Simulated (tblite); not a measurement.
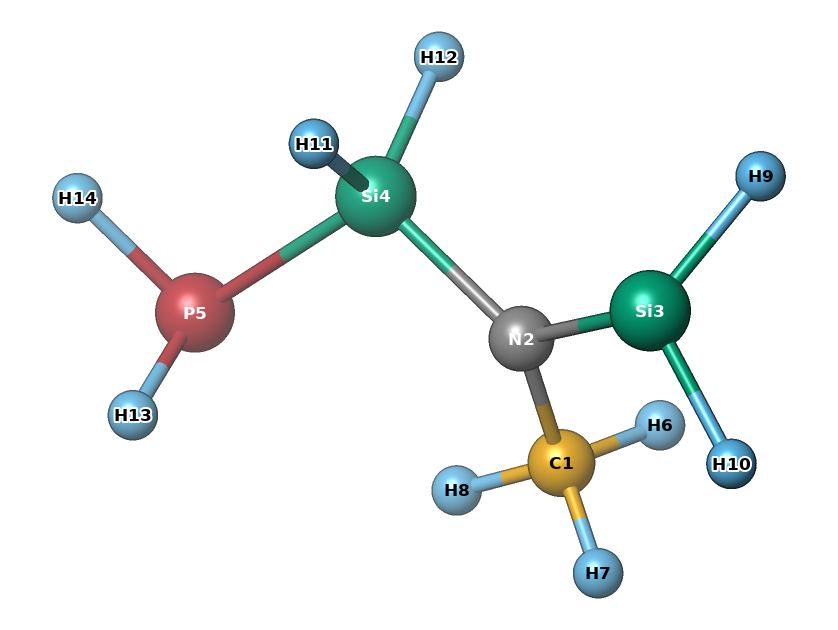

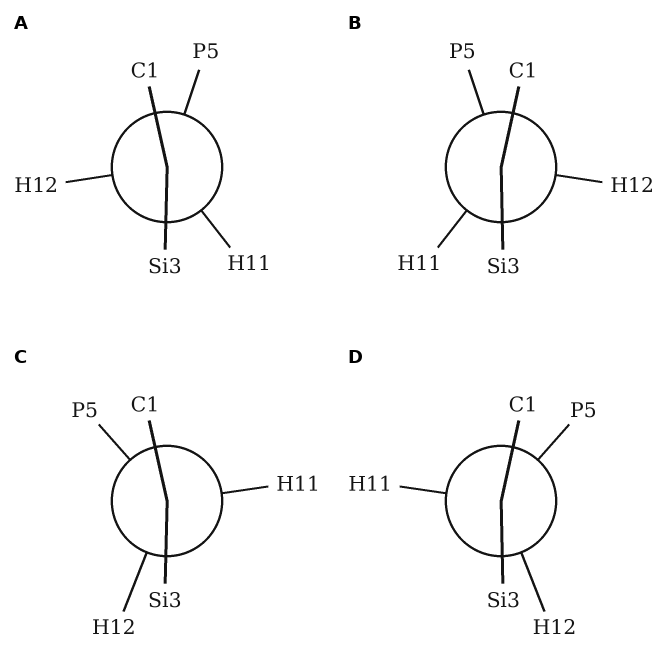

Distant atoms are faded towards the background colour. Bonds that would overlap in a projection are set slightly apart. Charge 0, doublet. The geometry was computed by an optimisation with GFN2-xTB. A GFN2-xTB frequency run at this geometry shows a minimum.

Which Newman projection shows the view along N2–Si4, with N2 in front?

Answer. A. The torsion angle Si3–N2–Si4–P5 is −163°, antiperiplanar (anti).

The GFN2-xTB harmonic vibrations run behind this (14 atoms in its input) needed 0.46 s (wall time) on one thread of Arm Neoverse V1, with a peak memory of 0.18 GiB. The host was shared with other jobs, which can slow a run.
